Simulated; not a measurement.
## Geometry relaxation, with input and output: CH$_{3}$BrO$_{2}$Si

System: CH$_{3}$BrO$_{2}$Si.
Method: RKS PBE-D4/def2-SVP.

Figures and captions count atoms from 1; the log counts them from 0 in places.

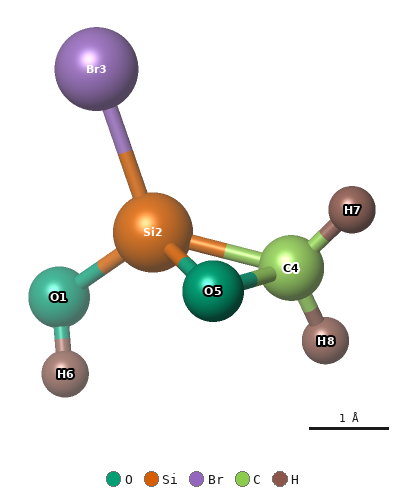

Fig. 1: The structure as given in the input (ball-and-stick view, seen at a tilt; atoms are numbered from 1 in the order of the input).

## Summary

```csv
quantity,value
outcome,converged
total energy,−83070.7161 eV
mean-field energy,−83070.5117 eV
largest force (length of the vector) at the end,0.003 eV/Å
hardware,"1 thread of Arm Neoverse N1, 98 GiB of memory available, shared host"
wall time,43 s
peak memory,0.15 GiB
```

## The input
```yaml
crystal:
  periodic: [false, false, false]
  atoms:
    - { symbol: O, position_ang: [-1.846619, 0.477918, -0.468244] }
    - { symbol: Si, position_ang: [-0.31004, 0.514193, 0.158919] }
    - { symbol: Br, position_ang: [-0.019894, 2.547555, 0.959137] }
    - { symbol: C, position_ang: [1.081752, -0.597246, -0.21466] }
    - { symbol: O, position_ang: [0.240606, -0.80527, 1.03855] }
    - { symbol: H, position_ang: [-2.188019, -0.423662, -0.619912] }
    - { symbol: H, position_ang: [2.130704, -0.324823, 0.013314] }
    - { symbol: H, position_ang: [1.00371, -1.445665, -0.922905] }
basis:
  gaussian: { orbitals: def2-SVP }
hamiltonian:
  xc: pbe
  dispersion: d4
output:
  forces: true
relax:
  f_tol: 0.003
  max_steps: 120
```

Launched with:
```bash
dft run input.yaml --threads 1 --pin off --max-ram 2560MiB --backend cpu --events-out ev --progress --plain --runs-dir out
```

## The program's output
```
The last accepted step is kept in [file] (removed where the run ends without a failure and the disk answers)
Engine: dft, aarch64-unknown-linux-gnu
Functional definition: PBE
  parameter kappa = 0.804
  parameter beta = 0.06672455060314922
  exchange = pbe_x(kappa = kappa, mu = beta*pi^2/3)
  correlation = pbe_c(beta = beta)
1159 factors; their error is unknown
mean field evaluation 1: about -83060.0071 eV, gradient 7.2e1 eV
mean field evaluation 2: about -83011.3652 eV, gradient 1.6e2 eV
mean field evaluation 4: about -83070.1199 eV, gradient 1.7e1 eV
mean field evaluation 8: about -83070.6162 eV, gradient 1.4e-1 eV
mean field evaluation 16: about -83070.5114 eV, gradient 1.1e-3 eV
mean field -83070.51144267 eV, -3052.7849883031 hartree, gradient 2.9e-5 eV, S^2 0.000000; 0 other end points of the search recorded, 0 dependent functions left out
the calculation of the forces begins
reference -83070.51147385 eV, -3052.7849894488 hartree; 37, 37 occupied and 70, 70 virtual orbitals, 1159 factors
relax step   1: F+E_penalty+E_count = -83070.71581472 eV  Δ(F+E_penalty+E_count) = +0.000e0 eV  max|allowed force component| = 2.995e-2 eV/Å  Δτ_max = 0.0000 Å  (28 SCF iters, accepted)
these checks for a lower state are left out or cut short: starts, cluster_reference, orbital_swaps, neighbouring_geometries, increment
1159 factors; their error is unknown
mean field -83070.51152305 eV, -3052.7849912572 hartree, gradient 1.0e-5 eV, S^2 0.000000; 0 other end points of the search recorded, 0 dependent functions left out
the calculation of the forces begins
reference -83070.51155422 eV, -3052.7849924026 hartree; 37, 37 occupied and 70, 70 virtual orbitals, 1159 factors
relax step   2: F+E_penalty+E_count = -83070.71593048 eV  Δ(F+E_penalty+E_count) = -1.158e-4 eV  max|allowed force component| = 2.214e-2 eV/Å  Δτ_max = 0.0029 Å  (24 SCF iters, accepted)
these checks for a lower state are left out or cut short: starts, cluster_reference, orbital_swaps, neighbouring_geometries, increment
1159 factors; their error is unknown
mean field evaluation 32: about -83070.5116 eV, gradient 7.1e-6 eV
mean field -83070.51160008 eV, -3052.7849940879 hartree, gradient 7.1e-6 eV, S^2 0.000000; 0 other end points of the search recorded, 0 dependent functions left out
the calculation of the forces begins
reference -83070.51163124 eV, -3052.7849952329 hartree; 37, 37 occupied and 70, 70 virtual orbitals, 1159 factors
relax step   3: F+E_penalty+E_count = -83070.71604447 eV  Δ(F+E_penalty+E_count) = -1.140e-4 eV  max|allowed force component| = 1.333e-2 eV/Å  Δτ_max = 0.0081 Å  (31 SCF iters, accepted)
these checks for a lower state are left out or cut short: starts, cluster_reference, orbital_swaps, neighbouring_geometries, increment
1159 factors; their error is unknown
mean field -83070.51163528 eV, -3052.7849953813 hartree, gradient 1.6e-5 eV, S^2 0.000000; 0 other end points of the search recorded, 0 dependent functions left out
the calculation of the forces begins
reference -83070.51166643 eV, -3052.7849965262 hartree; 37, 37 occupied and 70, 70 virtual orbitals, 1159 factors
relax step   4: F+E_penalty+E_count = -83070.71606730 eV  Δ(F+E_penalty+E_count) = -2.283e-5 eV  max|allowed force component| = 5.572e-3 eV/Å  Δτ_max = 0.0055 Å  (30 SCF iters, accepted)
these checks for a lower state are left out or cut short: starts, cluster_reference, orbital_swaps, neighbouring_geometries, increment
1159 factors; their error is unknown
mean field -83070.51159889 eV, -3052.7849940439 hartree, gradient 1.2e-5 eV, S^2 0.000000; 0 other end points of the search recorded, 0 dependent functions left out
the calculation of the forces begins
reference -83070.51163004 eV, -3052.7849951887 hartree; 37, 37 occupied and 70, 70 virtual orbitals, 1159 factors
relax step   5: F+E_penalty+E_count = -83070.71606770 eV  Δ(F+E_penalty+E_count) = -4.007e-7 eV  max|allowed force component| = 2.159e-2 eV/Å  Δτ_max = 0.0032 Å  (24 SCF iters, accepted)
these checks for a lower state are left out or cut short: starts, cluster_reference, orbital_swaps, neighbouring_geometries, increment
1159 factors; their error is unknown
mean field -83070.51164546 eV, -3052.7849957556 hartree, gradient 1.5e-5 eV, S^2 0.000000; 0 other end points of the search recorded, 0 dependent functions left out
the calculation of the forces begins
reference -83070.51167662 eV, -3052.7849969005 hartree; 37, 37 occupied and 70, 70 virtual orbitals, 1159 factors
relax step   6: F+E_penalty+E_count = -83070.71608542 eV  Δ(F+E_penalty+E_count) = -1.772e-5 eV  max|allowed force component| = 2.996e-3 eV/Å  Δτ_max = 0.0023 Å  (23 SCF iters, accepted)
1159 factors; their error is unknown
mean field evaluation 64: about -83070.5116 eV, gradient 1.4e-1 eV
```

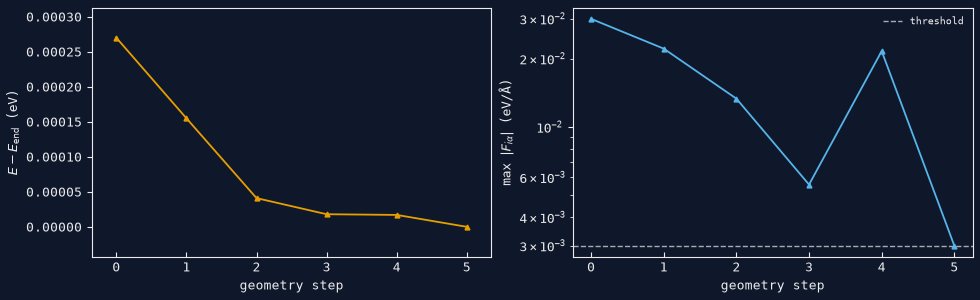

Fig. 2: Progress of the relaxation, step by step (the first geometry is step 0 here and step 1 in the log).

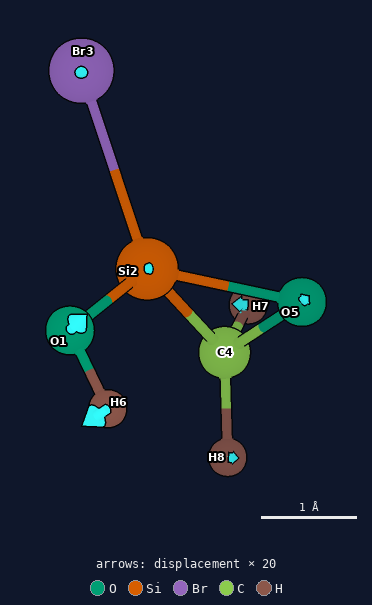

Fig. 3: The starting structure with the displacements as teal arrows, magnified 20 times (ball-and-stick view, seen at a tilt). The two geometries are laid on each other by the best rigid fit. Over 5 geometry steps the energy falls by next to nothing (0.0 eV). Largest force component: 0.03 eV/Å at the start, 0.003 eV/Å at the end. H6 moves most after the best rigid fit: 0.020 Å. By element the largest moves are H 0.020 Å, O 0.017 Å, Br 0.006 Å, Si 0.005 Å, C 0.003 Å. (Atoms are counted from 1 in the order of the input.)

```
mean field -83070.51164546 eV, -3052.7849957556 hartree, gradient 1.5e-5 eV, S^2 0.000000; 1 other end points of the search recorded, 0 dependent functions left out
the calculation of the forces begins
reference -83070.51167662 eV, -3052.7849969005 hartree; 37, 37 occupied and 70, 70 virtual orbitals, 1159 factors
Total energy: -83070.71611658 eV, -3052.7925099306 hartree
Atom 0 at    -1.852826     0.477823    -0.452933 Å, force     0.000354     0.002996     0.000509 eV/Å
Atom 1 at    -0.312021     0.512017     0.162460 Å, force    -0.001601    -0.001488    -0.002404 eV/Å
Atom 2 at    -0.015574     2.546002     0.956003 Å, force     0.000069     0.001371     0.000893 eV/Å
Atom 3 at     1.078697    -0.598205    -0.214017 Å, force     0.001765     0.001154     0.000923 eV/Å
Atom 4 at     0.244201    -0.805242     1.043201 Å, force    -0.000111    -0.000319     0.002789 eV/Å
Atom 5 at    -2.183006    -0.420855    -0.639258 Å, force    -0.000708    -0.002486    -0.000624 eV/Å
Atom 6 at     2.127375    -0.318460     0.007519 Å, force     0.000653    -0.000882    -0.000658 eV/Å
Atom 7 at     1.005355    -1.450080    -0.918777 Å, force    -0.000421    -0.000347    -0.001430 eV/Å
Dipole moment:    -0.058215    -0.202827    -0.358662 e Å
```

## Trajectory as extended XYZ (Å, eV, eV/Å), 6 frames, from step=1 to step=6
```
8
Properties=species:S:1:pos:R:3:forces:R:3 step=1 energy=-83070.71582
O    -1.8466    0.4779   -0.4682   -0.0043  -0.0167   0.0142
Si   -0.3100    0.5142    0.1589    0.0057   0.0118  -0.0216
Br   -0.0199    2.5476    0.9591    0.0011  -0.0117  -0.0067
C     1.0818   -0.5972   -0.2147   -0.0299   0.0134   0.0135
O     0.2406   -0.8053    1.0386   -0.0012  -0.0168   0.0131
H    -2.1880   -0.4237   -0.6199    0.0123   0.0200  -0.0031
H     2.1307   -0.3248    0.0133    0.0032   0.0029  -0.0056
H     1.0037   -1.4457   -0.9229    0.0130  -0.0029  -0.0037
8
Properties=species:S:1:pos:R:3:forces:R:3 step=2 energy=-83070.71593
O    -1.8478    0.4781   -0.4656   -0.0008  -0.0038   0.0122
Si   -0.3105    0.5136    0.1594    0.0010   0.0031  -0.0183
Br   -0.0182    2.5466    0.9576    0.0017  -0.0011  -0.0011
C     1.0811   -0.5973   -0.2141   -0.0221   0.0057   0.0042
O     0.2399   -0.8064    1.0389    0.0049  -0.0095   0.0079
H    -2.1874   -0.4229   -0.6222    0.0049   0.0055  -0.0050
H     2.1298   -0.3227    0.0127    0.0024   0.0012   0.0009
H     1.0053   -1.4459   -0.9226    0.0081  -0.0012  -0.0008
8
Properties=species:S:1:pos:R:3:forces:R:3 step=3 energy=-83070.71604
O    -1.8515    0.4782   -0.4584    0.0011   0.0039   0.0020
Si   -0.3117    0.5127    0.1598   -0.0051  -0.0046   0.0056
Br   -0.0147    2.5456    0.9558   -0.0006   0.0038   0.0005
C     1.0794   -0.5972   -0.2143    0.0071  -0.0133   0.0029
O     0.2404   -0.8070    1.0399    0.0021   0.0070  -0.0058
H    -2.1855   -0.4222   -0.6294   -0.0017  -0.0020  -0.0037
H     2.1277   -0.3196    0.0119   -0.0006   0.0029  -0.0011
H     1.0081   -1.4476   -0.9211   -0.0022   0.0024  -0.0004
8
Properties=species:S:1:pos:R:3:forces:R:3 step=4 energy=-83070.71607
O    -1.8522    0.4783   -0.4550   -0.0013  -0.0038  -0.0001
Si   -0.3118    0.5122    0.1616   -0.0022  -0.0014   0.0001
Br   -0.0149    2.5463    0.9551    0.0001  -0.0011   0.0013
C     1.0789   -0.5982   -0.2137    0.0030   0.0022  -0.0025
O     0.2416   -0.8070    1.0417    0.0056   0.0044  -0.0032
H    -2.1836   -0.4215   -0.6345   -0.0010   0.0032  -0.0013
H     2.1272   -0.3184    0.0096   -0.0015  -0.0028   0.0030
H     1.0071   -1.4486   -0.9206   -0.0028  -0.0007   0.0027
8
Properties=species:S:1:pos:R:3:forces:R:3 step=5 energy=-83070.71607
O    -1.8521    0.4777   -0.4544    0.0035   0.0216   0.0035
Si   -0.3117    0.5119    0.1617   -0.0091   0.0011  -0.0032
Br   -0.0155    2.5451    0.9562    0.0012   0.0085   0.0020
C     1.0788   -0.5985   -0.2138    0.0051   0.0048  -0.0008
O     0.2435   -0.8050    1.0432    0.0056  -0.0088   0.0007
H    -2.1840   -0.4206   -0.6372   -0.0063  -0.0205  -0.0049
H     2.1272   -0.3180    0.0079    0.0023  -0.0026   0.0016
H     1.0060   -1.4497   -0.9192   -0.0023  -0.0041   0.0010
8
Properties=species:S:1:pos:R:3:forces:R:3 step=6 energy=-83070.71608
O    -1.8528    0.4778   -0.4529    0.0004   0.0030   0.0005
Si   -0.3120    0.5120    0.1625   -0.0016  -0.0015  -0.0024
Br   -0.0156    2.5460    0.9560    0.0001   0.0014   0.0009
C     1.0787   -0.5982   -0.2140    0.0018   0.0012   0.0009
O     0.2442   -0.8052    1.0432   -0.0001  -0.0003   0.0028
H    -2.1830   -0.4209   -0.6393   -0.0007  -0.0025  -0.0006
H     2.1274   -0.3185    0.0075    0.0007  -0.0009  -0.0007
H     1.0054   -1.4501   -0.9188   -0.0004  -0.0003  -0.0014
```
